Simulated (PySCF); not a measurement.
C7H13Al (SMILES C=[CH][AlH][CH]1CCCC1)

```
atom    x (Å)    y (Å)    z (Å)
   C   4.3899  -0.0868   0.1901
   C   3.1671  -0.1291   0.7465
  Al   1.5665   0.1223  -0.3368
   C  -0.2697   0.0524   0.3647
   C  -1.0865  -1.1386  -0.1686
   C  -2.5399  -0.7972   0.1950
   C  -2.6149   0.7446   0.2019
   C  -1.1698   1.2380  -0.0217
   H   4.5310   0.0879  -0.8847
   H   5.3153  -0.2227   0.7667
   H   3.1302  -0.3102   1.8308
   H   1.7942   0.3719  -1.8997
   H  -0.2407  -0.0220   1.4693
   H  -0.7666  -2.1105   0.2409
   H  -0.9857  -1.2066  -1.2679
   H  -3.2616  -1.2553  -0.4988
   H  -2.7698  -1.1947   1.1962
   H  -3.2962   1.1313  -0.5714
   H  -3.0010   1.1085   1.1665
   H  -0.9456   2.1540   0.5477
   H  -1.0267   1.4886  -1.0883
```

Geometry: PBE0-D3(BJ)/def2-SVP.

Method: PBE0/pcSseg-1, SCF density, gas phase, non-relativistic (PySCF 2.14.0).

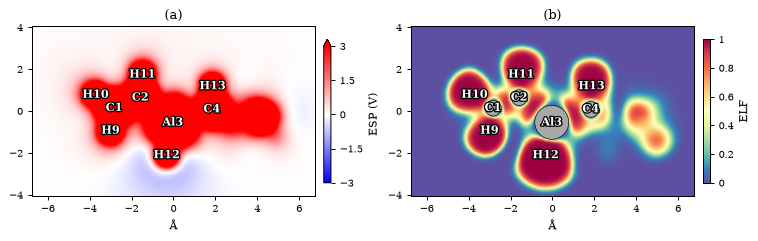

Figure 1. (a) molecular electrostatic potential; (b) electron localisation function on the plane of atoms Al3, C2 and H11. Grey discs cover the atomic cores in the ELF map.

> What do the fields say about this system?

Atoms in the plane: C, Al and H.
C–C (1.34 Å): the ELF peaks at about 0.95 between the atoms (a multiple bond).
C–Al (1.95 Å): the ELF peaks at about 0.95 between the atoms; a polar covalent bond.
C–H (1.10 Å): the ELF climbs to about 1 towards the hydrogen, as it does in any bond to H; a covalent bond by its length.
Al–H (1.60 Å): the ELF climbs to about 1 towards the hydrogen.
In this plane, outside the dense part of the molecule, the potential is most negative (−0.7 V) near H12.

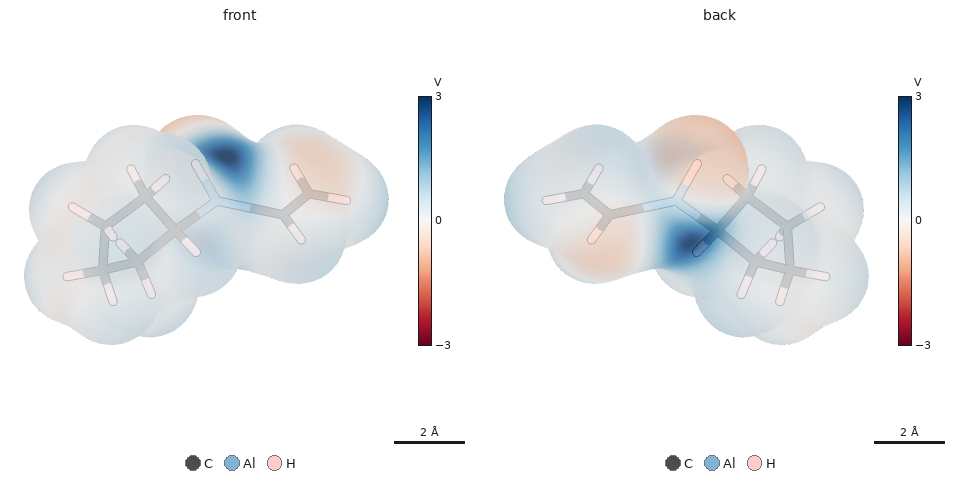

Figure 2. The molecular electrostatic potential painted on the density surface at 0.002 e/bohr³, seen from the front and from behind; red is negative and blue positive.

> Which sites attract a positive test charge, and which a negative one?

A positive charge is drawn to the negative regions and a negative charge to the positive ones. The most negative region (about −0.7 V) lies over H12, the most positive (about +2.9 V) over Al3.

The PBE0/pcSseg-1 NMR shielding run behind this (21 atoms in its input) took 23 s (wall time) on one thread of AMD EPYC 9R45, with a peak memory of 0.98 GiB. The host was shared with other jobs, which can slow a run.
